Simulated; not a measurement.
# Infrared and Raman lines of MgI₂

A single layer of MgI₂ with a hexagonal cell, 3.3 Å from its lowest to its highest nuclei, with a = 4.206 Å in the plane. Zone-centre modes computed with PBE by linear response (a plane-wave cutoff of 420 eV and 6 × 6 × 1 k-points). Each line is drawn with a width of 8 cm⁻¹, chosen for the plot; the lines are those of transverse modes.

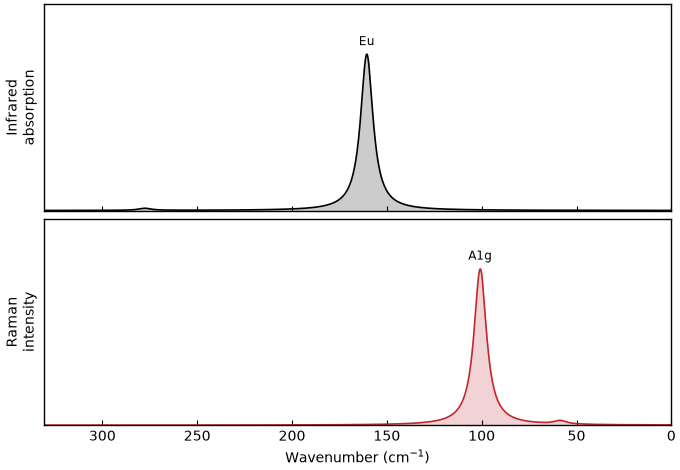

## Exercises

1. At which wavenumber is the strongest infrared line?
2. How many lines does the infrared spectrum show, counting those above 3 % of the strongest?
3. Is there a mode that shows in both spectra, and what does that say about the crystal?

## Answers

1. 160.6 cm⁻¹.
2. One, although there are 6 optical modes at the zone centre.
3. No. That fits a crystal with a centre of inversion.

| frequency (cm⁻¹) | modes | symmetry | infrared (strongest = 100) | Raman (strongest = 100) |
| --- | --- | --- | --- | --- |
| 58.5 | 2 | Eg | 0 | 2.2 |
| 100.8 | 1 | A1g | 0 | 100 |
| 160.6 | 2 | Eu | 100 | 0 |
| 277.5 | 1 | A2u | 1.3 | 0 |

Cost of the run (DFPT phonons and Raman tensors, PBE, MgI2, 3 atoms, k-mesh 6×6×1, cutoff 420 eV): 16 min of wall time on 4 threads of Arm Neoverse V1, shared host.
